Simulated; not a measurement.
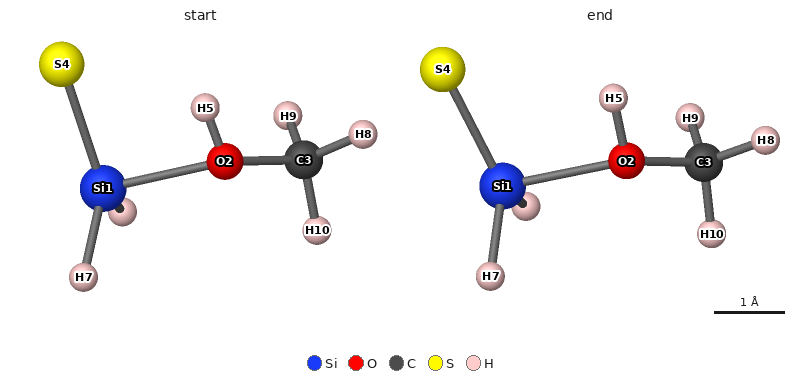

The structure of CH6OSSi (started from a transition state, displaced along its imaginary mode) before (left) and after (right) a relaxation, at one scale.

Style: ball-and-stick. Shown at a tilt.

These are results of RKS PBE0-D4/def2-TZVP, not measurements. (force threshold 0.005 eV/Å; at most 200 steps)

Describe what moved and what it gained.

The S atom moves most after the best rigid fit: 0.29 Å. By element the largest moves are S 0.29 Å, H 0.21 Å, C 0.04 Å, Si 0.04 Å, O 0.03 Å. Among the contacts that change: H–O 0.851 → 0.981 Å, O–Si 1.894 → 1.913 Å, C–O 1.456 → 1.441 Å, S–Si 1.990 → 1.980 Å. Among the angles between lasting bonds that change: O–Si–S 89.9° → 99.2°, Si–O–H 87.0° → 95.3°, O–Si–H 102.2° → 98.2°. After 12 geometry steps the energy has fallen by 67.5 kJ/mol. Largest force component: 9.7 eV/Å at the start, 0.002 eV/Å at the end. The run took roughly 2.3 core-minutes on a shared host.
